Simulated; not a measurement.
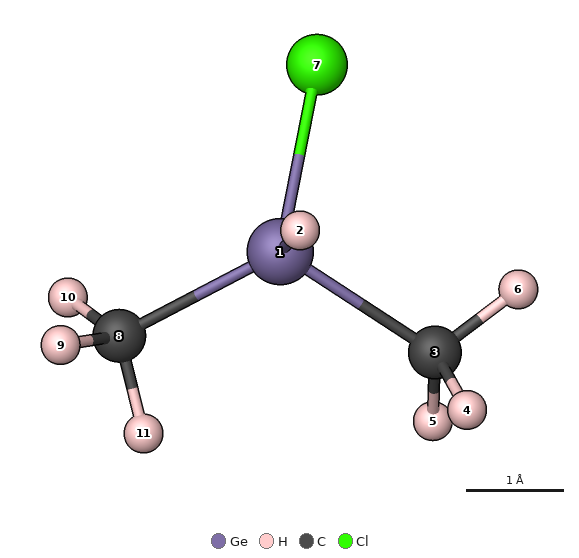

**Figure 1.** The structure as given in the input (ball-and-stick view, seen on its broad side; atoms are numbered from 1 in the order of the input). Sticks mark near contacts. Bond lengths as drawn: Cl–Ge 2.25 Å, C–Ge 1.96 to 1.97 Å, C–H 1.05 to 1.16 Å and Ge–H 1.55 Å.

# Run report: C2H7ClGe, molecular dynamics (part 1 of 3)

The run: molecular dynamics of C2H7ClGe. Method and program: RHF/def2-SVP.

It belongs to a series of runs on one base structure; here: dynamics from the last frame of an earlier run. Figures and captions count atoms from 1; the log counts them from 0 in places.

**Input**
```yaml
crystal:
  periodic: [false, false, false]
  atoms:
    - { symbol: Ge, position_ang: [0.048541, -0.175826, 0.088669] }
    - { symbol: H, position_ang: [0.445332, -0.294787, 1.579807] }
    - { symbol: C, position_ang: [1.826144, 0.10432, -0.692383] }
    - { symbol: H, position_ang: [2.624364, -0.375652, -0.115955] }
    - { symbol: H, position_ang: [1.991326, -0.200388, -1.801256] }
    - { symbol: H, position_ang: [2.112173, 1.172575, -0.663491] }
    - { symbol: Cl, position_ang: [-0.969984, 1.805369, -0.219372] }
    - { symbol: C, position_ang: [-0.937584, -1.691121, -0.700065] }
    - { symbol: H, position_ang: [-1.154094, -2.382475, 0.157359] }
    - { symbol: H, position_ang: [-1.791838, -1.474635, -1.36669] }
    - { symbol: H, position_ang: [-0.199038, -2.275788, -1.173594] }
basis:
  gaussian: { orbitals: def2-SVP }
hamiltonian:
  xc: hf
md:
  timestep: 0.25
  n_steps: 166
  ensemble: nve_milne
  temperature: 400.0
  initial_velocities: maxwell_boltzmann
  seed: 396416
  masses: [{ species: H, mass: 3.016 }]
```

Hardware: 2 threads of Arm Neoverse V1, 24 GiB of memory available, shared host.

Command:
```bash
dft run input.yaml --threads 2 --pin off --max-ram 3072MiB --backend cpu --events-out ev --progress --plain --runs-dir out
```

**Log**
```
Engine: dft, aarch64-unknown-linux-gnu
Functional definition: HF
  exchange = exact_x
  correlation = 0
1213 factors; integrals over basis functions are off by at most 3.8e-4 eV
mean field evaluation 1: about -71135.0260 eV, gradient 2.9e1 eV
mean field evaluation 2: about -71135.0691 eV, gradient 2.9e1 eV
mean field evaluation 4: about -71137.4295 eV, gradient 3.0e0 eV
mean field evaluation 8: about -71137.4580 eV, gradient 8.6e-5 eV
mean field -71137.45796525 eV, -2614.2533615222 hartree, gradient 2.2e-5 eV, S^2 0.000000; 0 other end points of the search recorded, 0 dependent functions left out
the calculation of the forces begins
reference -71137.45796525 eV, -2614.2533615222 hartree; 34, 34 occupied and 79, 79 virtual orbitals, 1213 factors
md step     0: t =     0.00 fs  T =   400.0 K  F+E_penalty+E_count = -71137.45796525 eV  E_kin = 0.465336 eV  conserved = -71136.99262926 eV  (34 SCF iters)
these checks for a lower state are left out or cut short: starts, cluster_reference, orbital_swaps, neighbouring_geometries, increment
1213 factors; integrals over basis functions are off by at most 3.8e-4 eV
mean field evaluation 16: about -71137.4635 eV, gradient 1.2e-5 eV
mean field -71137.46350243 eV, -2614.2535650098 hartree, gradient 1.2e-5 eV, S^2 0.000000; 0 other end points of the search recorded, 0 dependent functions left out
the calculation of the forces begins
reference -71137.46350243 eV, -2614.2535650098 hartree; 34, 34 occupied and 79, 79 virtual orbitals, 1213 factors
md step     1: t =     0.25 fs  T =   404.8 K  F+E_penalty+E_count = -71137.46350243 eV  E_kin = 0.470868 eV  conserved = -71136.99263447 eV  (25 SCF iters)
[... from here on the SCF iterations and repeated set-up lines of each step are left out, up to the last step ...]
md step     2: t =     0.50 fs  T =   410.4 K  F+E_penalty+E_count = -71137.47001718 eV  E_kin = 0.477385 eV  conserved = -71136.99263169 eV  (25 SCF iters)
md step     3: t =     0.75 fs  T =   416.7 K  F+E_penalty+E_count = -71137.47739988 eV  E_kin = 0.484768 eV  conserved = -71136.99263217 eV  (25 SCF iters)
md step     4: t =     1.00 fs  T =   423.7 K  F+E_penalty+E_count = -71137.48550827 eV  E_kin = 0.492876 eV  conserved = -71136.99263186 eV  (26 SCF iters)
md step     5: t =     1.25 fs  T =   431.1 K  F+E_penalty+E_count = -71137.49417141 eV  E_kin = 0.501540 eV  conserved = -71136.99263174 eV  (25 SCF iters)
md step     6: t =     1.50 fs  T =   438.9 K  F+E_penalty+E_count = -71137.50319276 eV  E_kin = 0.510561 eV  conserved = -71136.99263223 eV  (25 SCF iters)
md step     7: t =     1.75 fs  T =   446.8 K  F+E_penalty+E_count = -71137.51235491 eV  E_kin = 0.519723 eV  conserved = -71136.99263200 eV  (26 SCF iters)
md step     8: t =     2.00 fs  T =   454.5 K  F+E_penalty+E_count = -71137.52142756 eV  E_kin = 0.528796 eV  conserved = -71136.99263185 eV  (26 SCF iters)
md step     9: t =     2.25 fs  T =   462.1 K  F+E_penalty+E_count = -71137.53017636 eV  E_kin = 0.537544 eV  conserved = -71136.99263213 eV  (26 SCF iters)
md step    10: t =     2.50 fs  T =   469.1 K  F+E_penalty+E_count = -71137.53837318 eV  E_kin = 0.545741 eV  conserved = -71136.99263185 eV  (26 SCF iters)
md step    11: t =     2.75 fs  T =   475.5 K  F+E_penalty+E_count = -71137.54580862 eV  E_kin = 0.553177 eV  conserved = -71136.99263176 eV  (26 SCF iters)
md step    12: t =     3.00 fs  T =   481.1 K  F+E_penalty+E_count = -71137.55230182 eV  E_kin = 0.559670 eV  conserved = -71136.99263189 eV  (26 SCF iters)
md step    13: t =     3.25 fs  T =   485.7 K  F+E_penalty+E_count = -71137.55771173 eV  E_kin = 0.565080 eV  conserved = -71136.99263193 eV  (25 SCF iters)
md step    14: t =     3.50 fs  T =   489.4 K  F+E_penalty+E_count = -71137.56194644 eV  E_kin = 0.569315 eV  conserved = -71136.99263182 eV  (26 SCF iters)
md step    15: t =     3.75 fs  T =   492.0 K  F+E_penalty+E_count = -71137.56496977 eV  E_kin = 0.572338 eV  conserved = -71136.99263191 eV  (26 SCF iters)
md step    16: t =     4.00 fs  T =   493.6 K  F+E_penalty+E_count = -71137.56680468 eV  E_kin = 0.574173 eV  conserved = -71136.99263213 eV  (26 SCF iters)
md step    17: t =     4.25 fs  T =   494.2 K  F+E_penalty+E_count = -71137.56753539 eV  E_kin = 0.574903 eV  conserved = -71136.99263205 eV  (26 SCF iters)
md step    18: t =     4.50 fs  T =   494.0 K  F+E_penalty+E_count = -71137.56730415 eV  E_kin = 0.574672 eV  conserved = -71136.99263186 eV  (26 SCF iters)
md step    19: t =     4.75 fs  T =   493.1 K  F+E_penalty+E_count = -71137.56630517 eV  E_kin = 0.573673 eV  conserved = -71136.99263225 eV  (26 SCF iters)
md step    20: t =     5.00 fs  T =   491.8 K  F+E_penalty+E_count = -71137.56477540 eV  E_kin = 0.572143 eV  conserved = -71136.99263225 eV  (27 SCF iters)
md step    21: t =     5.25 fs  T =   490.3 K  F+E_penalty+E_count = -71137.56298236 eV  E_kin = 0.570350 eV  conserved = -71136.99263193 eV  (26 SCF iters)
md step    22: t =     5.50 fs  T =   488.7 K  F+E_penalty+E_count = -71137.56120913 eV  E_kin = 0.568577 eV  conserved = -71136.99263235 eV  (27 SCF iters)
md step    23: t =     5.75 fs  T =   487.5 K  F+E_penalty+E_count = -71137.55973797 eV  E_kin = 0.567106 eV  conserved = -71136.99263238 eV  (26 SCF iters)
md step    24: t =     6.00 fs  T =   486.7 K  F+E_penalty+E_count = -71137.55883309 eV  E_kin = 0.566201 eV  conserved = -71136.99263198 eV  (26 SCF iters)
md step    25: t =     6.25 fs  T =   486.6 K  F+E_penalty+E_count = -71137.55872353 eV  E_kin = 0.566091 eV  conserved = -71136.99263244 eV  (25 SCF iters)
md step    26: t =     6.50 fs  T =   487.4 K  F+E_penalty+E_count = -71137.55958756 eV  E_kin = 0.566955 eV  conserved = -71136.99263245 eV  (35 SCF iters)
md step    27: t =     6.75 fs  T =   489.0 K  F+E_penalty+E_count = -71137.56153964 eV  E_kin = 0.568908 eV  conserved = -71136.99263186 eV  (25 SCF iters)
md step    28: t =     7.00 fs  T =   491.7 K  F+E_penalty+E_count = -71137.56462098 eV  E_kin = 0.571989 eV  conserved = -71136.99263222 eV  (25 SCF iters)
md step    29: t =     7.25 fs  T =   495.3 K  F+E_penalty+E_count = -71137.56879432 eV  E_kin = 0.576162 eV  conserved = -71136.99263226 eV  (25 SCF iters)
md step    30: t =     7.50 fs  T =   499.7 K  F+E_penalty+E_count = -71137.57394421 eV  E_kin = 0.581312 eV  conserved = -71136.99263174 eV  (26 SCF iters)
md step    31: t =     7.75 fs  T =   504.8 K  F+E_penalty+E_count = -71137.57988234 eV  E_kin = 0.587250 eV  conserved = -71136.99263206 eV  (25 SCF iters)
md step    32: t =     8.00 fs  T =   510.4 K  F+E_penalty+E_count = -71137.58635847 eV  E_kin = 0.593726 eV  conserved = -71136.99263213 eV  (25 SCF iters)
md step    33: t =     8.25 fs  T =   516.1 K  F+E_penalty+E_count = -71137.59307520 eV  E_kin = 0.600444 eV  conserved = -71136.99263169 eV  (25 SCF iters)
md step    34: t =     8.50 fs  T =   521.8 K  F+E_penalty+E_count = -71137.59970647 eV  E_kin = 0.607074 eV  conserved = -71136.99263199 eV  (25 SCF iters)
md step    35: t =     8.75 fs  T =   527.2 K  F+E_penalty+E_count = -71137.60591826 eV  E_kin = 0.613286 eV  conserved = -71136.99263206 eV  (25 SCF iters)
md step    36: t =     9.00 fs  T =   531.9 K  F+E_penalty+E_count = -71137.61138930 eV  E_kin = 0.618758 eV  conserved = -71136.99263162 eV  (25 SCF iters)
md step    37: t =     9.25 fs  T =   535.7 K  F+E_penalty+E_count = -71137.61583072 eV  E_kin = 0.623199 eV  conserved = -71136.99263181 eV  (24 SCF iters)
md step    38: t =     9.50 fs  T =   538.4 K  F+E_penalty+E_count = -71137.61900293 eV  E_kin = 0.626371 eV  conserved = -71136.99263194 eV  (25 SCF iters)
md step    39: t =     9.75 fs  T =   539.9 K  F+E_penalty+E_count = -71137.62072839 eV  E_kin = 0.628097 eV  conserved = -71136.99263154 eV  (25 SCF iters)
md step    40: t =    10.00 fs  T =   540.1 K  F+E_penalty+E_count = -71137.62090049 eV  E_kin = 0.628269 eV  conserved = -71136.99263167 eV  (25 SCF iters)
md step    41: t =    10.25 fs  T =   538.8 K  F+E_penalty+E_count = -71137.61948540 eV  E_kin = 0.626854 eV  conserved = -71136.99263165 eV  (25 SCF iters)
md step    42: t =    10.50 fs  T =   536.3 K  F+E_penalty+E_count = -71137.61652113 eV  E_kin = 0.623890 eV  conserved = -71136.99263150 eV  (25 SCF iters)
md step    43: t =    10.75 fs  T =   532.5 K  F+E_penalty+E_count = -71137.61210979 eV  E_kin = 0.619478 eV  conserved = -71136.99263154 eV  (25 SCF iters)
md step    44: t =    11.00 fs  T =   527.6 K  F+E_penalty+E_count = -71137.60640697 eV  E_kin = 0.613775 eV  conserved = -71136.99263168 eV  (25 SCF iters)
md step    45: t =    11.25 fs  T =   521.8 K  F+E_penalty+E_count = -71137.59960839 eV  E_kin = 0.606977 eV  conserved = -71136.99263169 eV  (25 SCF iters)
md step    46: t =    11.50 fs  T =   515.2 K  F+E_penalty+E_count = -71137.59193469 eV  E_kin = 0.599303 eV  conserved = -71136.99263154 eV  (25 SCF iters)
md step    47: t =    11.75 fs  T =   508.0 K  F+E_penalty+E_count = -71137.58361577 eV  E_kin = 0.590984 eV  conserved = -71136.99263165 eV  (26 SCF iters)
md step    48: t =    12.00 fs  T =   500.5 K  F+E_penalty+E_count = -71137.57487628 eV  E_kin = 0.582244 eV  conserved = -71136.99263182 eV  (26 SCF iters)
md step    49: t =    12.25 fs  T =   492.8 K  F+E_penalty+E_count = -71137.56592337 eV  E_kin = 0.573292 eV  conserved = -71136.99263159 eV  (26 SCF iters)
md step    50: t =    12.50 fs  T =   485.1 K  F+E_penalty+E_count = -71137.55693664 eV  E_kin = 0.564305 eV  conserved = -71136.99263173 eV  (26 SCF iters)
md step    51: t =    12.75 fs  T =   477.4 K  F+E_penalty+E_count = -71137.54806201 eV  E_kin = 0.555430 eV  conserved = -71136.99263204 eV  (26 SCF iters)
md step    52: t =    13.00 fs  T =   470.0 K  F+E_penalty+E_count = -71137.53940950 eV  E_kin = 0.546778 eV  conserved = -71136.99263163 eV  (27 SCF iters)
md step    53: t =    13.25 fs  T =   462.8 K  F+E_penalty+E_count = -71137.53105358 eV  E_kin = 0.538422 eV  conserved = -71136.99263166 eV  (27 SCF iters)
md step    54: t =    13.50 fs  T =   455.9 K  F+E_penalty+E_count = -71137.52303721 eV  E_kin = 0.530405 eV  conserved = -71136.99263208 eV  (34 SCF iters)
md step    55: t =    13.75 fs  T =   449.3 K  F+E_penalty+E_count = -71137.51537814 eV  E_kin = 0.522747 eV  conserved = -71136.99263157 eV  (27 SCF iters)
md step    56: t =    14.00 fs  T =   443.1 K  F+E_penalty+E_count = -71137.50807637 eV  E_kin = 0.515445 eV  conserved = -71136.99263157 eV  (27 SCF iters)
md step    57: t =    14.25 fs  T =   437.1 K  F+E_penalty+E_count = -71137.50112227 eV  E_kin = 0.508490 eV  conserved = -71136.99263208 eV  (27 SCF iters)
md step    58: t =    14.50 fs  T =   431.4 K  F+E_penalty+E_count = -71137.49450437 eV  E_kin = 0.501873 eV  conserved = -71136.99263152 eV  (26 SCF iters)
md step    59: t =    14.75 fs  T =   426.0 K  F+E_penalty+E_count = -71137.48821572 eV  E_kin = 0.495584 eV  conserved = -71136.99263150 eV  (26 SCF iters)
md step    60: t =    15.00 fs  T =   420.9 K  F+E_penalty+E_count = -71137.48225841 eV  E_kin = 0.489626 eV  conserved = -71136.99263206 eV  (27 SCF iters)
md step    61: t =    15.25 fs  T =   416.1 K  F+E_penalty+E_count = -71137.47664611 eV  E_kin = 0.484014 eV  conserved = -71136.99263166 eV  (26 SCF iters)
md step    62: t =    15.50 fs  T =   411.5 K  F+E_penalty+E_count = -71137.47140343 eV  E_kin = 0.478772 eV  conserved = -71136.99263158 eV  (26 SCF iters)
md step    63: t =    15.75 fs  T =   407.4 K  F+E_penalty+E_count = -71137.46656455 eV  E_kin = 0.473932 eV  conserved = -71136.99263213 eV  (25 SCF iters)
md step    64: t =    16.00 fs  T =   403.6 K  F+E_penalty+E_count = -71137.46216830 eV  E_kin = 0.469537 eV  conserved = -71136.99263167 eV  (25 SCF iters)
md step    65: t =    16.25 fs  T =   400.2 K  F+E_penalty+E_count = -71137.45825282 eV  E_kin = 0.465621 eV  conserved = -71136.99263162 eV  (25 SCF iters)
md step    66: t =    16.50 fs  T =   397.3 K  F+E_penalty+E_count = -71137.45484935 eV  E_kin = 0.462217 eV  conserved = -71136.99263211 eV  (25 SCF iters)
md step    67: t =    16.75 fs  T =   394.8 K  F+E_penalty+E_count = -71137.45197626 eV  E_kin = 0.459344 eV  conserved = -71136.99263225 eV  (25 SCF iters)
md step    68: t =    17.00 fs  T =   392.8 K  F+E_penalty+E_count = -71137.44963177 eV  E_kin = 0.457000 eV  conserved = -71136.99263217 eV  (25 SCF iters)
md step    69: t =    17.25 fs  T =   391.3 K  F+E_penalty+E_count = -71137.44779260 eV  E_kin = 0.455160 eV  conserved = -71136.99263256 eV  (26 SCF iters)
md step    70: t =    17.50 fs  T =   390.1 K  F+E_penalty+E_count = -71137.44640965 eV  E_kin = 0.453777 eV  conserved = -71136.99263235 eV  (27 SCF iters)
md step    71: t =    17.75 fs  T =   389.2 K  F+E_penalty+E_count = -71137.44540870 eV  E_kin = 0.452776 eV  conserved = -71136.99263227 eV  (26 SCF iters)
md step    72: t =    18.00 fs  T =   388.6 K  F+E_penalty+E_count = -71137.44469298 eV  E_kin = 0.452060 eV  conserved = -71136.99263251 eV  (26 SCF iters)
md step    73: t =    18.25 fs  T =   388.1 K  F+E_penalty+E_count = -71137.44414796 eV  E_kin = 0.451516 eV  conserved = -71136.99263242 eV  (26 SCF iters)
md step    74: t =    18.50 fs  T =   387.7 K  F+E_penalty+E_count = -71137.44364889 eV  E_kin = 0.451017 eV  conserved = -71136.99263224 eV  (26 SCF iters)
md step    75: t =    18.75 fs  T =   387.2 K  F+E_penalty+E_count = -71137.44307021 eV  E_kin = 0.450438 eV  conserved = -71136.99263232 eV  (26 SCF iters)
md step    76: t =    19.00 fs  T =   386.5 K  F+E_penalty+E_count = -71137.44229536 eV  E_kin = 0.449663 eV  conserved = -71136.99263239 eV  (26 SCF iters)
md step    77: t =    19.25 fs  T =   385.6 K  F+E_penalty+E_count = -71137.44122850 eV  E_kin = 0.448596 eV  conserved = -71136.99263230 eV  (26 SCF iters)
md step    78: t =    19.50 fs  T =   384.4 K  F+E_penalty+E_count = -71137.43980503 eV  E_kin = 0.447173 eV  conserved = -71136.99263222 eV  (26 SCF iters)
md step    79: t =    19.75 fs  T =   382.8 K  F+E_penalty+E_count = -71137.43800114 eV  E_kin = 0.445369 eV  conserved = -71136.99263249 eV  (26 SCF iters)
md step    80: t =    20.00 fs  T =   381.0 K  F+E_penalty+E_count = -71137.43584152 eV  E_kin = 0.443209 eV  conserved = -71136.99263243 eV  (26 SCF iters)
md step    81: t =    20.25 fs  T =   378.9 K  F+E_penalty+E_count = -71137.43340422 eV  E_kin = 0.440772 eV  conserved = -71136.99263220 eV  (34 SCF iters)
md step    82: t =    20.50 fs  T =   376.7 K  F+E_penalty+E_count = -71137.43082155 eV  E_kin = 0.438189 eV  conserved = -71136.99263260 eV  (26 SCF iters)
md step    83: t =    20.75 fs  T =   374.5 K  F+E_penalty+E_count = -71137.42827757 eV  E_kin = 0.435645 eV  conserved = -71136.99263257 eV  (26 SCF iters)
md step    84: t =    21.00 fs  T =   372.5 K  F+E_penalty+E_count = -71137.42600092 eV  E_kin = 0.433369 eV  conserved = -71136.99263215 eV  (26 SCF iters)
md step    85: t =    21.25 fs  T =   371.0 K  F+E_penalty+E_count = -71137.42425364 eV  E_kin = 0.431621 eV  conserved = -71136.99263264 eV  (26 SCF iters)
md step    86: t =    21.50 fs  T =   370.2 K  F+E_penalty+E_count = -71137.42331647 eV  E_kin = 0.430684 eV  conserved = -71136.99263261 eV  (26 SCF iters)
md step    87: t =    21.75 fs  T =   370.3 K  F+E_penalty+E_count = -71137.42347108 eV  E_kin = 0.430839 eV  conserved = -71136.99263212 eV  (26 SCF iters)
md step    88: t =    22.00 fs  T =   371.6 K  F+E_penalty+E_count = -71137.42498048 eV  E_kin = 0.432348 eV  conserved = -71136.99263275 eV  (26 SCF iters)
md step    89: t =    22.25 fs  T =   374.3 K  F+E_penalty+E_count = -71137.42806939 eV  E_kin = 0.435437 eV  conserved = -71136.99263279 eV  (26 SCF iters)
md step    90: t =    22.50 fs  T =   378.5 K  F+E_penalty+E_count = -71137.43290542 eV  E_kin = 0.440273 eV  conserved = -71136.99263220 eV  (26 SCF iters)
md step    91: t =    22.75 fs  T =   384.2 K  F+E_penalty+E_count = -71137.43958273 eV  E_kin = 0.446950 eV  conserved = -71136.99263272 eV  (26 SCF iters)
md step    92: t =    23.00 fs  T =   391.5 K  F+E_penalty+E_count = -71137.44811041 eV  E_kin = 0.455478 eV  conserved = -71136.99263265 eV  (26 SCF iters)
md step    93: t =    23.25 fs  T =   400.4 K  F+E_penalty+E_count = -71137.45840512 eV  E_kin = 0.465773 eV  conserved = -71136.99263197 eV  (25 SCF iters)
md step    94: t =    23.50 fs  T =   410.6 K  F+E_penalty+E_count = -71137.47028970 eV  E_kin = 0.477657 eV  conserved = -71136.99263268 eV  (25 SCF iters)
```
